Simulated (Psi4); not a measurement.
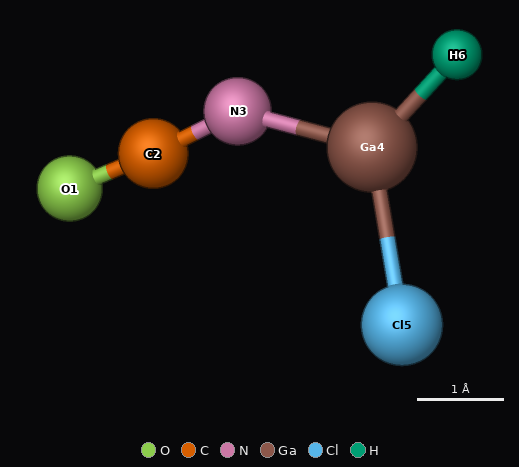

Figure 1. The structure (ball-and-stick view, seen at a tilt; atoms are numbered from 1 in the order of the input). Sticks mark near contacts. Bond lengths as drawn: Cl–Ga 2.13 Å, C–N 1.20 Å, C–O 1.16 Å, Ga–H 1.54 Å and Ga–N 1.82 Å.

# Single-point calculation of CHClGaNO

CHClGaNO, SMILES O=C=[N][GaH][Cl], computed with TPSSh/def2-TZVP, RKS (Psi4 1.11).

The geometry comes from this level: PBE0-D4/def2-TZVP.

The input (run.py)
```python
import psi4

psi4.set_memory('1600 MB')
psi4.set_num_threads(1)
psi4.core.set_output_file('output.dat', False)

geom = psi4.geometry("""
0 1
O     -0.700200    -2.626600    -0.696700
C     -0.691800    -1.486000    -0.467600
N     -0.756800    -0.304700    -0.247900
Ga     0.248500     1.124400     0.275700
Cl     2.297400     0.694600     0.677800
H     -0.354900     2.534400     0.412700
units angstrom
symmetry c1
""")

psi4.set_options(dict(basis='def2-TZVP', scf_type='df', guess='core'))

energy_value = psi4.energy('tpssh', molecule=geom)
print('E =', round(energy_value, 9))
```

Launch command:
```bash
python run.py
```

Log
```
=> Loading Basis Set <=

    Name: DEF2-TZVP
    Role: ORBITAL
    Keyword: BASIS

         ---------------------------------------------------------
                                   SCF
                              RKS Reference
                        1 Threads,   1525 MiB Core
         ---------------------------------------------------------

  ==> Geometry <==

    Molecular point group: c1
    Full point group: C1

    Geometry (in Angstrom), charge = 0, multiplicity = 1:

       Center              X                  Y                   Z               Mass
    ------------   -----------------  -----------------  -----------------  -----------------
         O           -1.156353131629    -2.900476559585    -0.852549842837    15.994914619570
         C           -1.147953131629    -1.759876559585    -0.623449842837    12.000000000000
         N           -1.212953131629    -0.578576559585    -0.403749842837    14.003074004430
         GA          -0.207653131629     0.850523440415     0.119850157163    68.925573500000
         CL           1.841246868371     0.420723440415     0.521950157163    34.968852682000
         H           -0.811053131629     2.260523440415     0.256850157163     1.007825032230

  Running in c1 symmetry.

  Rotational constants: A =      0.16143  B =      0.04924  C =      0.03773 [cm^-1]
  Rotational constants: A =   4839.40368  B =   1476.29176  C =   1131.20904 [MHz]
  Nuclear repulsion =  378.168382856798132

  Charge       = 0
  Multiplicity = 1
  Electrons    = 70
  Nalpha       = 35
  Nbeta        = 35

  ==> Algorithm <==

  SCF Algorithm Type is DF.
  DIIS enabled.
  MOM disabled.
  Fractional occupation disabled.
  Guess Type is CORE.
  Energy threshold   = 1.00e-06
  Density threshold  = 1.00e-06
  Integral threshold = 1.00e-12

  ==> Primary Basis <==

  Basis Set: DEF2-TZVP
    Blend: DEF2-TZVP
    Number of shells: 66
    Number of basis functions: 184
    Number of Cartesian functions: 211
    Spherical Harmonics?: true
    Max angular momentum: 3

  ==> DFT Potential <==

   => LibXC <=

    Version 7.1.2

   => Composite Functional: TPSSH <=

    TPSSh Hyb-GGA Exchange-Correlation Functional

    Deriv               =              1
    GGA                 =           TRUE
    Meta                =           TRUE

    Exchange Hybrid     =           TRUE
    MP2 Hybrid          =          FALSE

   => Exchange Functionals <=

    0.9000   Tao, Perdew, Staroverov & Scuseria

   => Exact (HF) Exchange <=

    0.1000               HF

   => Correlation Functionals <=

    1.0000   Tao, Perdew, Staroverov & Scuseria

   => LibXC Density Thresholds  <==

    XC_HYB_MGGA_XC_TPSSH:  1.00E-15

   => Molecular Quadrature <=

    Radial Scheme          =       TREUTLER
    Pruning Scheme         =           NONE
    Nuclear Scheme         =       TREUTLER

    Blocking Scheme        =         OCTREE
    BS radius alpha        =              1
    Pruning alpha          =              1
    Radial Points          =             75
    Spherical Points       =            302
    Total Points           =         129822
    Total Blocks           =           1063
    Max Points             =            256
    Max Functions          =            169
    Weights Tolerance      =       1.00E-15

   => Loading Basis Set <=

    Name: (DEF2-TZVP AUX)
    Role: JKFIT
    Keyword: DF_BASIS_SCF

  ==> Integral Setup <==

  DFHelper Memory: AOs need 0.160 GiB; user supplied 0.160 GiB.
  SCF_SUBTYPE=INCORE selected. In-core MEM_DF algorithm will be used.
  Using in-core AOs.

  ==> MemDFJK: Density-Fitted J/K Matrices <==

    J tasked:                   Yes
    K tasked:                   Yes
    wK tasked:                   No
    Memory [MiB]:               163
    Algorithm:                 Core
    Schwarz Cutoff:           1E-12
    Mask sparsity (%):       8.2408
    Fitting Condition:        1E-10

   => Auxiliary Basis Set <=

  Basis Set: (DEF2-TZVP AUX)
    Blend: DEF2-UNIVERSAL-JKFIT
    Number of shells: 179
    Number of basis functions: 641
    Number of Cartesian functions: 821
    Spherical Harmonics?: true
    Max angular momentum: 5

  Cached 50.0% of DFT collocation blocks in 0.594 [GiB].

  Minimum eigenvalue in the overlap matrix is 1.7725173927E-04.
  Reciprocal condition number of the overlap matrix is 2.8978835218E-05.
    Using symmetric orthogonalization.

  ==> Pre-Iterations <==

  SCF Guess: Core (One-Electron) Hamiltonian.

   -------------------------------------------------------
    Irrep   Nso     Nmo     Nalpha   Nbeta   Ndocc  Nsocc
   -------------------------------------------------------
     A        184     184      35      35      35       0
   -------------------------------------------------------
    Total     184     184      35      35      35       0
   -------------------------------------------------------

  ==> Iterations <==

                           Total Energy        Delta E     RMS |[F,P]|

   @DF-RKS iter   1: -2359.42412729910484   -2.35942e+03   1.06559e-01 ADIIS
   @DF-RKS iter   2: -1827.14730409442132    5.32277e+02   1.37243e-01 ADIIS
   @DF-RKS iter   3: -2459.75989422177736   -6.32613e+02   6.17240e-02 ADIIS/DIIS
   @DF-RKS iter   4: -2513.70365461442179   -5.39438e+01   5.34762e-02 ADIIS/DIIS
   @DF-RKS iter   5: -2515.68420202011248   -1.98055e+00   3.30197e-02 ADIIS/DIIS
   @DF-RKS iter   6: -2502.33930948481111    1.33449e+01   4.04070e-02 ADIIS/DIIS
   @DF-RKS iter   7: -2537.61572715716011   -3.52764e+01   2.28362e-02 ADIIS/DIIS
   @DF-RKS iter   8: -2545.13198409540246   -7.51626e+00   1.71830e-02 ADIIS/DIIS
   @DF-RKS iter   9: -2542.14612584664928    2.98586e+00   1.97662e-02 ADIIS/DIIS
   @DF-RKS iter  10: -2553.14505554849211   -1.09989e+01   7.17200e-03 ADIIS/DIIS
   @DF-RKS iter  11: -2553.23958421753287   -9.45287e-02   6.16061e-03 ADIIS/DIIS
   @DF-RKS iter  12: -2553.80507130067645   -5.65487e-01   2.35736e-03 ADIIS/DIIS
   @DF-RKS iter  13: -2553.87007139911066   -6.50001e-02   1.33112e-03 ADIIS/DIIS
   @DF-RKS iter  14: -2553.90529784146656   -3.52264e-02   3.67684e-04 ADIIS/DIIS
   @DF-RKS iter  15: -2553.90698808532488   -1.69024e-03   3.42608e-04 ADIIS/DIIS
   @DF-RKS iter  16: -2553.90847864976968   -1.49056e-03   7.71534e-05 DIIS
   @DF-RKS iter  17: -2553.90855772530495   -7.90755e-05   1.73769e-05 DIIS
   @DF-RKS iter  18: -2553.90856153443610   -3.80913e-06   4.63545e-06 DIIS
   @DF-RKS iter  19: -2553.90856177039586   -2.35960e-07   6.26420e-07 DIIS
  Energy and wave function converged.

  ==> Post-Iterations <==

   Electrons on quadrature grid:
      Ntotal   =   70.0000096606 ; deviation = 9.661e-06

    Orbital Energies [Eh]
    ---------------------

    Doubly Occupied:

       1A   -372.343287     2A   -101.374075     3A    -45.779225
       4A    -40.505532     5A    -40.501100     6A    -40.500091
       7A    -19.102903     8A    -14.270312     9A    -10.242354
      10A     -9.376503    11A     -7.121462    12A     -7.117171
      13A     -7.116052    14A     -5.486859    15A     -3.772329
      16A     -3.762878    17A     -3.759889    18A     -1.088405
      19A     -0.916807    20A     -0.847640    21A     -0.834123
      22A     -0.831462    23A     -0.831327    24A     -0.829173
      25A     -0.780910    26A     -0.541985    27A     -0.486930
      28A     -0.449322    29A     -0.447775    30A     -0.411954
      31A     -0.361545    32A     -0.329543    33A     -0.316855
      34A     -0.298639    35A     -0.295833

    Virtual:

      36A     -0.078166    37A     -0.044570    38A      0.019827
      39A      0.035592    40A      0.051258    41A      0.067843
      42A      0.119772    43A      0.123031    44A      0.149123
      45A      0.159517    46A      0.167954    47A      0.184053
      48A      0.206344    49A      0.219856    50A      0.232988
      51A      0.236888    52A      0.261835    53A      0.263553
      54A      0.330713    55A      0.356117    56A      0.366214
      57A      0.382051    58A      0.403323    59A      0.415206
      60A      0.430618    61A      0.457751    62A      0.470896
      63A      0.484754    64A      0.501930    65A      0.512753
      66A      0.541577    67A      0.582267    68A      0.583995
      69A      0.594822    70A      0.640635    71A      0.642800
      72A      0.691513    73A      0.755101    74A      0.767394
      75A      0.788814    76A      0.821292    77A      0.831448
      78A      0.860563    79A      0.885669    80A      0.918889
      81A      0.957763    82A      0.961058    83A      0.999396
      84A      1.035550    85A      1.046437    86A      1.089305
      87A      1.100451    88A      1.118976    89A      1.149411
      90A      1.248025    91A      1.306029    92A      1.335879
      93A      1.368607    94A      1.438875    95A      1.445387
      96A      1.483516    97A      1.580077    98A      1.593377
      99A      1.726077   100A      1.743051   101A      1.749241
     102A      1.764564   103A      1.770839   104A      1.833682
     105A      1.859530   106A      1.891041   107A      1.908995
     108A      1.938232   109A      1.981579   110A      1.989231
     111A      2.077147   112A      2.088675   113A      2.090598
     114A      2.111631   115A      2.146644   116A      2.167352
     117A      2.193398   118A      2.207106   119A      2.245640
     120A      2.257022   121A      2.259273   122A      2.299281
     123A      2.349529   124A      2.384464   125A      2.406104
     126A      2.465955   127A      2.472727   128A      2.527409
     129A      2.610817   130A      2.613230   131A      2.651172
     132A      2.723298   133A      2.795554   134A      2.812104
     135A      2.867048   136A      2.875397   137A      2.895714
     138A      2.917910   139A      2.923934   140A      2.989454
     141A      3.026409   142A      3.135049   143A      3.219858
     144A      3.261123   145A      3.345684   146A      3.523990
     147A      3.628977   148A      3.656624   149A      3.770339
     150A      3.979679   151A      3.999871   152A      4.202982
     153A      4.367660   154A      4.447010   155A      4.495692
     156A      4.652482   157A      4.691737   158A      4.710218
     159A      5.065892   160A      5.128040   161A      5.159809
     162A      5.159866   163A      5.274367   164A      5.407337
     165A      5.545001   166A      5.647448   167A      5.676111
     168A      5.714920   169A      5.871121   170A      6.295283
     171A      6.298539   172A      6.587943   173A      6.627053
     174A      6.863371   175A      6.868736   176A      7.126806
     177A      7.289307   178A     10.702909   179A     10.728973
     180A     11.036176   181A     23.943855   182A     24.878619
     183A     32.689891   184A     44.233896

    Final Occupation by Irrep:
              A
    DOCC [    35 ]
    NA   [    35 ]
    NB   [    35 ]

  @DF-RKS Final Energy: -2553.90856177039586

   => Energetics <=

    Nuclear Repulsion Energy =            378.1683828567981323
    One-Electron Energy =               -4301.6347628457269821
    Two-Electron Energy =                1482.0909790197561051
    DFT Exchange-Correlation Energy =    -112.5331608012229054
    Empirical Dispersion Energy =           0.0000000000000000
    VV10 Nonlocal Energy =                  0.0000000000000000
    Total Energy =                      -2553.9085617703958633

Computation Completed

Properties will be evaluated at   0.000000,   0.000000,   0.000000 [a0]

Properties computed using the SCF density matrix

 Multipole Moments:

 ------------------------------------------------------------------------------------
     Multipole            Electronic (a.u.)      Nuclear  (a.u.)        Total (a.u.)
 ------------------------------------------------------------------------------------

 L = 1.  Multiply by 2.5417464519 to convert [e a0] to [Debye]
 Dipole X            :          0.8358822           -1.0890855           -0.2532033
 Dipole Y            :          4.7511254           -3.8438148            0.9073107
 Dipole Z            :          1.1445084           -1.0242108            0.1202976
 Magnitude           :                                                    0.9496295

 ------------------------------------------------------------------------------------

	total time  =         60 seconds =       1.00 minutes
```

Standard output
```
E = -2553.90856177
```

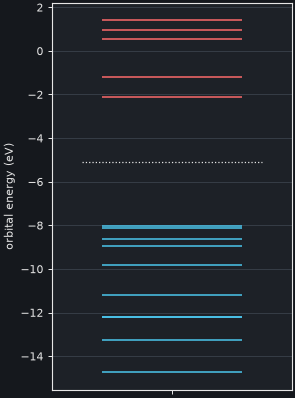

Figure 2. Orbital energies near the frontier; the dotted line parts filled from empty levels, and levels within 0.02 eV of each other stand side by side. Highest filled −8.05 eV, lowest empty −2.13 eV, 5.92 eV apart.

Summary

```json
{"quantity": "outcome", "value": "converged"}
{"quantity": "total energy", "value": "−2553.908562 hartree"}
{"quantity": "basis functions", "value": "184"}
{"quantity": "HOMO", "value": "−8.05 eV"}
{"quantity": "LUMO", "value": "−2.13 eV"}
{"quantity": "dipole moment", "value": "2.41 D"}
{"quantity": "hardware", "value": "1 thread of AMD EPYC (Zen 3), 64 GiB of memory available, shared host"}
{"quantity": "wall time", "value": "62 s"}
{"quantity": "peak memory", "value": "0.97 GiB"}
```
